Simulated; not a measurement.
# C3H8Al (SMILES C[CH2][Al+][CH3]) (charge +1): what the fields show

Input

```
crystal:
  periodic: [false, false, false]
  atoms:
    - {symbol: C, position_ang: [-1.469492, 0.154665, 1.238903]}
    - {symbol: C, position_ang: [-0.654912, 1.052960, -2.442605]}
    - {symbol: C, position_ang: [-1.583241, 1.381753, 2.178278]}
    - {symbol: Al, position_ang: [-1.061036, 0.584521, -0.614722]}
    - {symbol: H, position_ang: [-0.685542, -0.535051, 1.582427]}
    - {symbol: H, position_ang: [-2.403828, -0.424301, 1.229743]}
    - {symbol: H, position_ang: [-1.528085, 0.883265, -3.084435]}
    - {symbol: H, position_ang: [0.176199, 0.443612, -2.818281]}
    - {symbol: H, position_ang: [-0.370971, 2.110089, -2.513764]}
    - {symbol: H, position_ang: [-2.387108, 2.061392, 1.879845]}
    - {symbol: H, position_ang: [-1.812429, 1.029524, 3.189288]}
    - {symbol: H, position_ang: [-0.650360, 1.950697, 2.235098]}
basis:
  gaussian: {orbitals: def2-TZVPD}
total_charge: 1
hamiltonian: {xc: {name: PBE0}}
output: {forces: true, orbitals: {seedname: orbitals}}
```

Command:

```sh
dft run input.yaml --threads 1 --pin off --max-ram 2610MiB --events-out events.jsonl --progress --plain --runs-dir runs
```

Geometry: B3LYP/6-31G*.

All numbers below come from an electronic-structure code, isolated molecule in a Gaussian basis; Kohn-Sham density functional theory, functional PBE0.

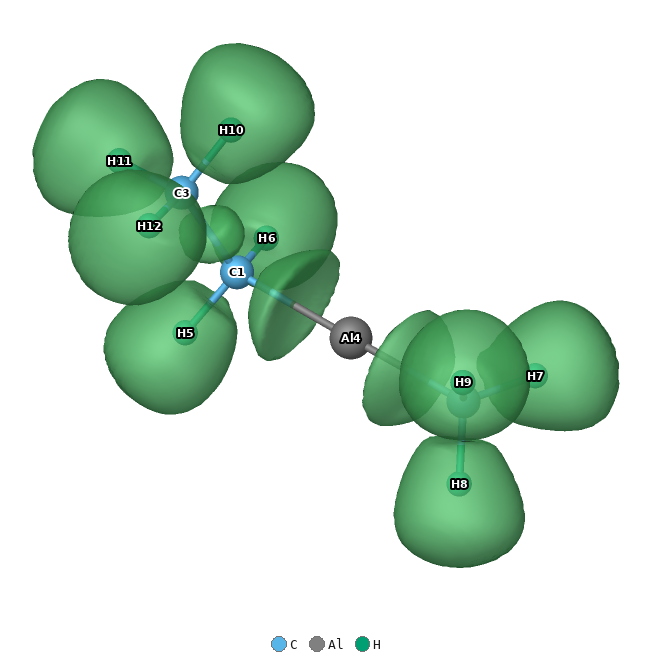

Figure 1. Isosurface of the electron localisation function at 0.8 (green), seen at an oblique angle. Core shells and regions of very low density are left out.

> What do the ELF domains correspond to?

The surface consists of two regions between bonded Al–C atoms (shared pairs), one region between bonded C–C atoms (shared pairs) and eight regions around hydrogen nuclei. Along the contacts the grid gives the following. C–C (1.55 Å): the ELF peaks at about 0.95 between the atoms (a covalent bond). C–Al (1.93 Å): the ELF peaks at about 0.95 between the atoms; a polar covalent bond.

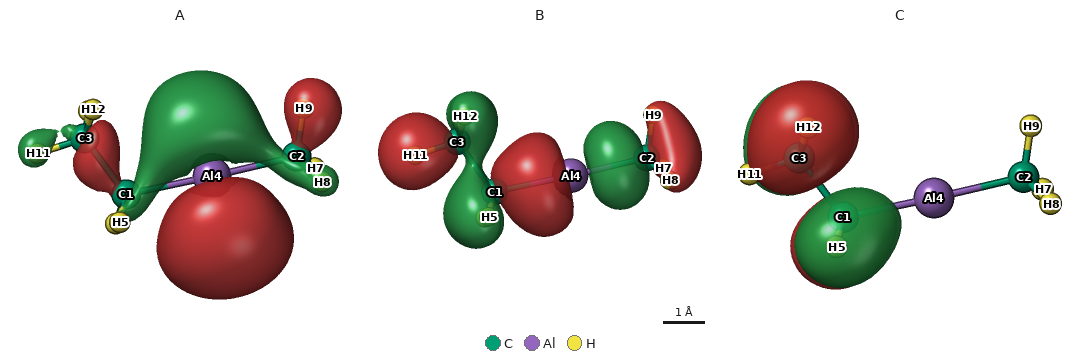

Figure 2. Three frontier orbitals at ±0.08 Å⁻³ᐟ² (green and red are the two phases), in no order.

> Which picture is the HOMO−1, the HOMO and the LUMO?

C is the HOMO−1 (−14.54 eV). Its weight (Hirshfeld) is mainly on C3 (about 30 %), C1 (about 15 %), H10 (about 15 %), H12 (about 15 %), H6 (about 10 %) and H5 (about 10 %). B is the HOMO (−13.12 eV). It lies mainly on C1 (about 30 %), Al4 (about 20 %), C2 (about 15 %), C3 (about 15 %) and H11 (about 10 %). A is the LUMO (−6.40 eV). Its weight (Hirshfeld) is mainly on Al4 (about 70 %), C2 (about 5 %) and C1 (about 5 %).

> What is the HOMO–LUMO gap?

6.72 eV between the orbital energies.

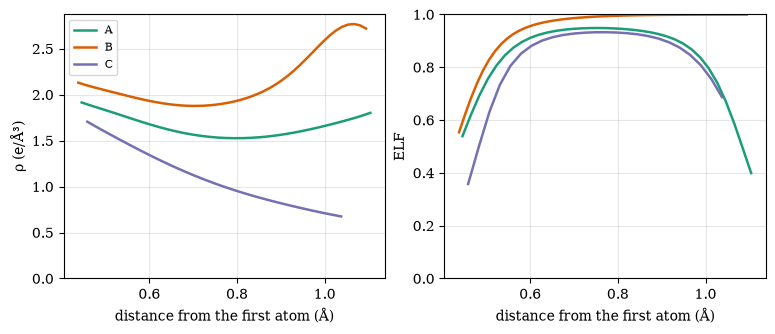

Figure 3. Electron density and ELF along straight lines between neighbouring atoms. The curves leave out the atomic cores.

> Which curve belongs to which contact (C–Al, C–C and C–H)? The first atom named is at distance zero.

Curve A: C–C (1.55 Å): ρ is about 1.5 e/Å³ halfway; the ELF peaks at about 0.95 between the atoms (a shared electron pair). Curve B: C–H (1.09 Å): the density is about 2 e/Å³ at the midpoint; the ELF climbs to about 1 towards the hydrogen, as it does in any bond to H: a covalent bond by its length. Curve C: C–Al (1.93 Å): ρ is about 0.75 e/Å³ halfway; the ELF peaks at about 0.95 between the atoms: a polar covalent bond.

Timing: the run behind this (12 atoms in its input) took 10 s (wall time) on one thread of Arm Neoverse V2. The host was shared, and the program was a development build.
